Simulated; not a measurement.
# Si, 32 atoms: a single-point run on a GPU

The task is a converged self-consistent solution for Si in a cell of 32 atoms. How long does it take, and what comes out?

All numbers below are computed with an electronic-structure code early development (run time, single point, HSE06, unfrozen PAW).

**1. Starting point**

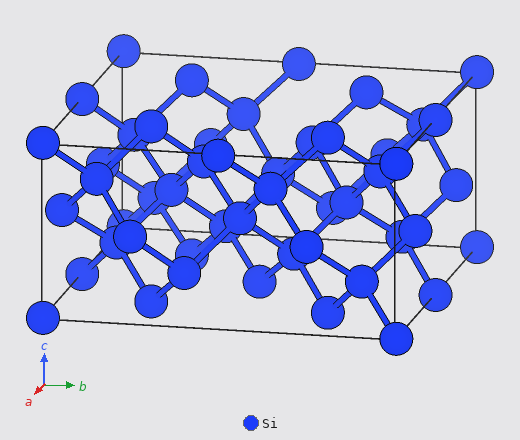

The cell, seen slightly off an axis (silicon blue).

It holds 32 Si; a = 10.862 Å, b = 10.862 Å, c = 5.431 Å, α = 90.00°, β = 90.00°, γ = 90.00°; 20.02 Å³ an atom; space group P1.

The atoms stand a little off the sites of a more symmetric structure (Fd-3m at a tolerance of 0.3 Å), so results at this geometry aren't those of that ideal crystal.

**2. The calculation**

File input.yaml:

```yaml
crystal:
  lattice: [[10.862000, 0.000000, 0.000000], [0.000000, 10.862000, 0.000000], [0.000000, 0.000000, 5.431000]]
  atoms:
    - { symbol: Si, position: [0.99663381, 0.00319862, 0.00485683] }
    - { symbol: Si, position: [0.99774507, 0.24995797, 0.49906999] }
    - { symbol: Si, position: [0.25139563, 0.00265810, 0.49252181] }
    - { symbol: Si, position: [0.24565777, 0.25309119, 0.99876205] }
    - { symbol: Si, position: [0.12741466, 0.12041619, 0.24899442] }
    - { symbol: Si, position: [0.12703959, 0.37250287, 0.75819869] }
    - { symbol: Si, position: [0.37869570, 0.12067842, 0.74126212] }
    - { symbol: Si, position: [0.37538126, 0.37904299, 0.24781264] }
    - { symbol: Si, position: [0.99739090, 0.49928297, 0.99132831] }
    - { symbol: Si, position: [0.99743778, 0.74942817, 0.49992289] }
    - { symbol: Si, position: [0.24754267, 0.49752225, 0.49482197] }
    - { symbol: Si, position: [0.24962809, 0.74806464, 0.99118928] }
    - { symbol: Si, position: [0.12810788, 0.62551974, 0.25262004] }
    - { symbol: Si, position: [0.12210833, 0.87953456, 0.75662763] }
    - { symbol: Si, position: [0.37150976, 0.62345972, 0.75407815] }
    - { symbol: Si, position: [0.37694432, 0.87901805, 0.24856577] }
    - { symbol: Si, position: [0.50303844, 0.00156790, 0.99637946] }
    - { symbol: Si, position: [0.50080630, 0.25352126, 0.50637447] }
    - { symbol: Si, position: [0.75004865, 0.00081939, 0.49142931] }
    - { symbol: Si, position: [0.74763156, 0.25273802, 0.99842228] }
    - { symbol: Si, position: [0.62198957, 0.12544926, 0.25373855] }
    - { symbol: Si, position: [0.62660639, 0.37384646, 0.74887611] }
    - { symbol: Si, position: [0.87507758, 0.12756346, 0.75038554] }
    - { symbol: Si, position: [0.87401726, 0.37490511, 0.24133815] }
    - { symbol: Si, position: [0.49579716, 0.50187242, 0.00889685] }
    - { symbol: Si, position: [0.50085789, 0.74902044, 0.49393020] }
    - { symbol: Si, position: [0.75002061, 0.50443819, 0.50498109] }
    - { symbol: Si, position: [0.75036473, 0.75331697, 0.99506861] }
    - { symbol: Si, position: [0.62512679, 0.62916560, 0.25143242] }
    - { symbol: Si, position: [0.62462375, 0.87287589, 0.75088375] }
    - { symbol: Si, position: [0.87920840, 0.62044936, 0.75522289] }
    - { symbol: Si, position: [0.87795052, 0.87855533, 0.25442834] }
kpoints: { mp_grid: { grid: [1, 1, 1] } }
hamiltonian: { xc: hse06, pseudopotentials: { kind: all_electron, datasets: crystal } }
scf: { occupations: { method: fixed } }
output: { forces: true, stress: true }
```

Launch:

```console
$ dft run input --backend cuda --devices 0, --pin auto --threads 36 --events-out ev
```

The run wrote its events to ev, one JSON record a line, each with the seconds since the start. Shown abridged and rounded, without the events on hardware, phases and memory, routine notices, empty fields, tables of k points and occupations, and bookkeeping fields. The stream was stored slimmed: long arrays are kept only as their count, sum of squares and largest size, and of events that repeat many times not all were kept.

ev:

```text
{"event":"step_started","wall_s":0.018,"data":{"kind":"scf"}}
{"event":"scf_started","wall_s":0.235,"data":{"index":0,"role":"production"}}
{"event":"scf_iter","wall_s":0.654,"data":{"iter":1,"output_side_evaluated":false,"harris_foulkes_ev":-252551.586992,"e_count_term_ev":0.0,"delta":0.04836,"dr2_ev":14.173306,"dr2_onsite_ev":11.452662,"dr2_onsite_gated":true,"dr2_pauli_tau_gated":false,"ethr_ev":0.009837,"mixer_reset":false}}
{"event":"scf_iter","wall_s":0.744,"data":{"iter":2,"output_side_evaluated":false,"harris_foulkes_ev":-252549.026459,"e_count_term_ev":0.0,"abs_delta_harris_foulkes_plus_count_term_ev":2.560533,"delta":0.0215,"dr2_ev":2.360325,"dr2_onsite_ev":2.31646,"dr2_onsite_gated":true,"dr2_pauli_tau_gated":false,"band_drift_ev":0.388153,"ethr_ev":0.009837,"mixer_reset":false}}
{"event":"scf_iter","wall_s":0.847,"data":{"iter":3,"output_side_evaluated":false,"harris_foulkes_ev":-252548.962523,"e_count_term_ev":0.0,"abs_delta_harris_foulkes_plus_count_term_ev":0.06394,"delta":0.003055,"dr2_ev":0.313119,"dr2_onsite_ev":0.02193,"dr2_onsite_gated":true,"dr2_pauli_tau_gated":false,"band_drift_ev":0.259291,"ethr_ev":0.001844,"mixer_reset":false,"period2_ratio":1.942564}}
{"event":"scf_iter","wall_s":0.991,"data":{"iter":4,"output_side_evaluated":false,"harris_foulkes_ev":-252548.979703,"e_count_term_ev":0.0,"abs_delta_harris_foulkes_plus_count_term_ev":0.01718,"delta":0.002562,"dr2_ev":0.401698,"dr2_onsite_ev":0.01404,"dr2_onsite_gated":true,"dr2_pauli_tau_gated":false,"band_drift_ev":0.04041,"ethr_ev":0.0002446,"mixer_reset":false,"period2_ratio":1.065856}}
{"event":"scf_iter","wall_s":1.097,"data":{"iter":5,"output_side_evaluated":false,"harris_foulkes_ev":-252548.92364,"e_count_term_ev":0.0,"abs_delta_harris_foulkes_plus_count_term_ev":0.05606,"delta":0.001069,"dr2_ev":0.04447,"dr2_onsite_ev":0.002792,"dr2_onsite_gated":true,"dr2_pauli_tau_gated":false,"band_drift_ev":0.04672,"ethr_ev":0.0002446,"mixer_reset":false,"period2_ratio":0.608748}}
{"event":"scf_iter","wall_s":1.977,"data":{"iter":6,"output_side_evaluated":false,"harris_foulkes_ev":-252548.916051,"e_count_term_ev":0.0,"abs_delta_harris_foulkes_plus_count_term_ev":0.007589,"delta":0.0003258,"dr2_ev":0.001181,"dr2_onsite_ev":0.0005573,"dr2_onsite_gated":true,"dr2_pauli_tau_gated":false,"band_drift_ev":0.02526,"ethr_ev":9.046e-07,"mixer_reset":false,"period2_ratio":1.229052}}
{"event":"scf_iter","wall_s":3.272,"data":{"iter":7,"output_side_evaluated":false,"harris_foulkes_ev":-252564.750982,"e_count_term_ev":0.0,"delta":0.002939,"dr2_ev":0.04049,"dr2_onsite_ev":0.09126,"dr2_onsite_gated":true,"dr2_pauli_tau_gated":false,"band_drift_ev":1.667759,"ethr_ev":9.046e-07,"mixer_reset":true}}
{"event":"scf_iter","wall_s":4.309,"data":{"iter":8,"output_side_evaluated":false,"harris_foulkes_ev":-252564.767369,"e_count_term_ev":0.0,"delta":0.002076,"dr2_ev":0.01786,"dr2_onsite_ev":0.03953,"dr2_onsite_gated":true,"dr2_pauli_tau_gated":false,"band_drift_ev":0.03195,"ethr_ev":9.046e-07,"mixer_reset":true}}
{"event":"scf_iter","wall_s":5.370,"data":{"iter":9,"output_side_evaluated":false,"harris_foulkes_ev":-252564.748959,"e_count_term_ev":0.0,"abs_delta_harris_foulkes_plus_count_term_ev":0.01841,"delta":0.00129,"dr2_ev":0.006534,"dr2_onsite_ev":0.01575,"dr2_onsite_gated":true,"dr2_pauli_tau_gated":false,"band_drift_ev":0.008969,"ethr_ev":9.046e-07,"mixer_reset":false}}
{"event":"scf_iter","wall_s":6.569,"data":{"iter":10,"output_side_evaluated":false,"harris_foulkes_ev":-252564.734926,"e_count_term_ev":0.0,"abs_delta_harris_foulkes_plus_count_term_ev":0.01403,"delta":0.000222,"dr2_ev":0.0002948,"dr2_onsite_ev":0.001004,"dr2_onsite_gated":true,"dr2_pauli_tau_gated":false,"band_drift_ev":0.005784,"ethr_ev":9.046e-07,"mixer_reset":false,"period2_ratio":1.969445}}
{"event":"scf_iter","wall_s":8.024,"data":{"iter":11,"output_side_evaluated":false,"harris_foulkes_ev":-252564.7343,"e_count_term_ev":0.0,"abs_delta_harris_foulkes_plus_count_term_ev":0.0006259,"delta":6.658e-05,"dr2_ev":0.0002874,"dr2_onsite_ev":0.0001531,"dr2_onsite_gated":true,"dr2_pauli_tau_gated":false,"band_drift_ev":0.003342,"ethr_ev":2.303e-07,"mixer_reset":false,"period2_ratio":1.373401}}
{"event":"scf_iter","wall_s":8.987,"data":{"iter":12,"output_side_evaluated":false,"harris_foulkes_ev":-252564.734134,"e_count_term_ev":0.0,"abs_delta_harris_foulkes_plus_count_term_ev":0.0001657,"delta":2.108e-05,"dr2_ev":1.135e-05,"dr2_onsite_ev":3.694e-05,"dr2_onsite_gated":true,"dr2_pauli_tau_gated":false,"band_drift_ev":0.001856,"ethr_ev":2.246e-07,"mixer_reset":false,"period2_ratio":1.324814}}
{"event":"scf_iter","wall_s":9.973,"data":{"iter":13,"output_side_evaluated":false,"harris_foulkes_ev":-252564.734089,"e_count_term_ev":0.0,"abs_delta_harris_foulkes_plus_count_term_ev":4.576e-05,"delta":1.156e-05,"dr2_ev":8.958e-06,"dr2_onsite_ev":2.51e-06,"dr2_onsite_gated":true,"dr2_pauli_tau_gated":false,"band_drift_ev":0.0005279,"ethr_ev":8.864e-09,"mixer_reset":false,"period2_ratio":1.616008}}
{"event":"scf_iter","wall_s":10.960,"data":{"iter":14,"output_side_evaluated":false,"harris_foulkes_ev":-252564.734091,"e_count_term_ev":0.0,"abs_delta_harris_foulkes_plus_count_term_ev":2.775e-06,"delta":7.952e-06,"dr2_ev":3.219e-06,"dr2_onsite_ev":2.063e-07,"dr2_onsite_gated":true,"dr2_pauli_tau_gated":false,"band_drift_ev":0.0002526,"ethr_ev":6.999e-09,"mixer_reset":false,"period2_ratio":1.295977}}
{"event":"scf_iter","wall_s":11.957,"data":{"iter":15,"output_side_evaluated":false,"harris_foulkes_ev":-252564.734093,"e_count_term_ev":0.0,"abs_delta_harris_foulkes_plus_count_term_ev":1.711e-06,"delta":2.855e-06,"dr2_ev":1.003e-07,"dr2_onsite_ev":2.049e-08,"dr2_onsite_gated":true,"dr2_pauli_tau_gated":false,"band_drift_ev":0.0001921,"ethr_ev":2.514e-09,"mixer_reset":false,"period2_ratio":1.412165}}
{"event":"scf_iter","wall_s":13.781,"data":{"iter":16,"free_energy_ev":-252564.734094,"output_side_evaluated":true,"harris_foulkes_ev":-252564.734094,"e_count_term_ev":0.0,"abs_delta_harris_foulkes_plus_count_term_ev":6.323e-07,"delta":1.256e-06,"dr2_ev":9.627e-08,"dr2_onsite_ev":4.048e-09,"dr2_onsite_gated":true,"dr2_pauli_tau_gated":false,"band_drift_ev":7.065e-05,"ethr_ev":7.833e-11,"mixer_reset":false}}
{"event":"scf_iter","wall_s":15.358,"data":{"iter":17,"output_side_evaluated":false,"harris_foulkes_ev":-252564.734094,"e_count_term_ev":0.0,"abs_delta_harris_foulkes_plus_count_term_ev":1.106e-07,"delta":1.605e-06,"dr2_ev":1.897e-07,"dr2_onsite_ev":5.982e-09,"dr2_onsite_gated":true,"dr2_pauli_tau_gated":false,"ethr_ev":1e-12,"mixer_reset":false,"period2_ratio":1.607711}}
{"event":"scf_iter","wall_s":17.146,"data":{"iter":18,"free_energy_ev":-252564.734094,"output_side_evaluated":true,"harris_foulkes_ev":-252564.734094,"e_count_term_ev":0.0,"abs_delta_harris_foulkes_plus_count_term_ev":2.389e-08,"delta":6.616e-07,"dr2_ev":3.086e-08,"dr2_onsite_ev":1.584e-09,"dr2_onsite_gated":true,"dr2_pauli_tau_gated":false,"band_drift_ev":3.553e-05,"ethr_ev":1e-12,"mixer_reset":false}}
{"event":"scf_done","wall_s":17.147,"data":{"n_iterations":18,"n_hpsi":5875,"n_hpsi_bands":0,"free_energy_ev":-252564.734094,"lagrangian_ev":-252564.734094,"components":{"e_band":201.539793,"e_kinetic":1362.073968,"e_local":-476.717654,"e_nonlocal":336.724582,"e_hartree":245.571707,"e_xc":-1007.465107,"e_vxc":-1232.797204,"e_exx":-180.155679,"e_hubbard":0.0,"e_vhub":0.0,"e_paw":-252094.888849,"e_vpaw":-2823.032221,"e_vtau":0.0,"e_constraint_dc":0.0,"e_ewald":-3654.333223,"e_disp":0.0,"e_smearing":0.0,"e_veff_alias":2904.456162,"e_penalty":0.0},"n_electrons":128.0,"fermi_energy_ev":7.245202,"magnetization_mub":0.0,"absolute_magnetization_mub":0.0,"missing_band_search":"not_applicable","greatest_one_centre_occupation":{"electrons":0.38078,"limit":2.0,"site":1,"element":"Si","l":0},"post_processed":false,"stopped_at_budget":false,"ns_held":false,"mixing_algorithm":"MSR1","scf_correction_max_component_ev_ang":0.0006421,"stress_scf_correction":{"withheld":"solved_sites"},"stress_pulay_correction":{"not_covered":{"density":false,"exchange":true}},"dielectric_reading":{"why":"fock_operator"}}}
{"event":"finished","wall_s":17.150,"data":{"n_iterations":18,"converged":true,"free_energy_ev":-252564.734094,"stress_gpa":[[-0.793105,-0.671588,0.503053],[-0.671588,-0.840854,-0.79919],[0.503053,-0.79919,6.83692]],"memory":{"peak_rss_gib":4.48645},"forces_ev_ang":[[0.385086,-0.03474,-0.249401],[0.624661,-0.01883,-0.140654],[-0.08154,-0.74615,0.632323],[1.346097,-1.135172,0.350333],[-0.600702,1.122116,-0.02712],[-0.899502,0.534678,-1.223522],[-0.571497,0.961672,0.586219],[-0.354405,-0.871412,0.383711],[1.156129,-0.247583,1.136151],[0.613106,0.127789,0.31704],[0.24745,0.05613,0.766079],[-0.04164,0.830142,0.793208],[-0.807729,0.002339,-0.541841],[0.120782,-0.299094,-0.654393],[0.41073,-0.124049,-0.930336],[-0.175252,-0.677098,-0.47089],[-0.176269,-0.228307,0.165622],[-0.300081,-0.272571,-0.62291],[-0.13964,-0.02053,0.910363],[0.08129,-0.660929,0.20187],[0.301661,0.50807,-0.333152],[-0.437345,0.973716,0.389058],[-0.545468,-0.164642,-0.09549],[-0.159098,0.366769,0.640424],[0.979497,0.100673,-0.725399],[-0.60688,0.272897,0.755693],[0.08883,-0.573267,-0.518353],[0.596946,-0.41897,0.499307],[0.280188,-0.329122,-0.328863],[0.110972,0.400897,-0.676468],[-0.888159,1.122899,-0.545267],[-0.558209,-0.558319,-0.443346]]}}
{"event":"device_alloc_peak","wall_s":17.172,"data":{"alloc_peak_gib":[1.258086]}}
{"event":"step_finished","wall_s":17.173,"data":{"kind":"scf"}}
```

Wall time 18 s (1 × NVIDIA GB300 with 36 threads of Arm Neoverse V2 (Grace), shared host); peak host memory 4.5 GiB. Peak allocation on the GPU: 1.3 GiB.

**3. What the events give**

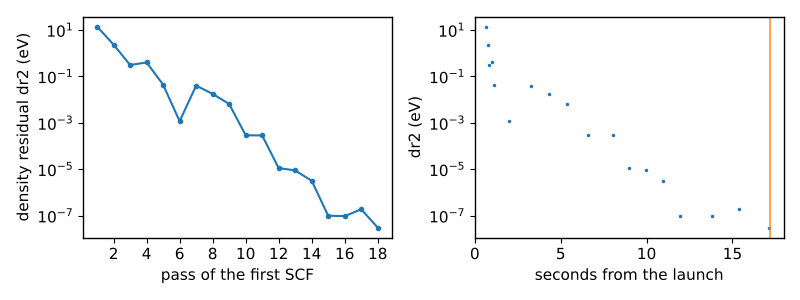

Density residual in the first SCF (left) and of all passes against time (right; orange lines mark finished steps).

Where the time went, from the events:

```
       stage  seconds  share (%)
    start-up     0.23          1
   first SCF       17         98
all after it    0.026          0
```

**4. Summary of results**

```
                      quantity                                                                            value
time per pass of the first SCF                                                                           0.94 s
                   free energy                                             -252564.7341 eV (-7892.6479 eV/atom)
          electrons solved for                                                                              128
             SCF passes in all                                                                               18
                 largest force                                                                       1.795 eV/Å
                      pressure                                                                         1.73 GPa
                     wall time  18 s (1 × NVIDIA GB300 with 36 threads of Arm Neoverse V2 (Grace), shared host)
```

**Reading.** The largest share of the engine's clock (98 %) was the first SCF. Force components up to 1.35 eV/Å show that the atoms are not at rest in this geometry. The k sampling stands for a supercell only 5 Å thick at its thinnest, so the values belong to these settings.
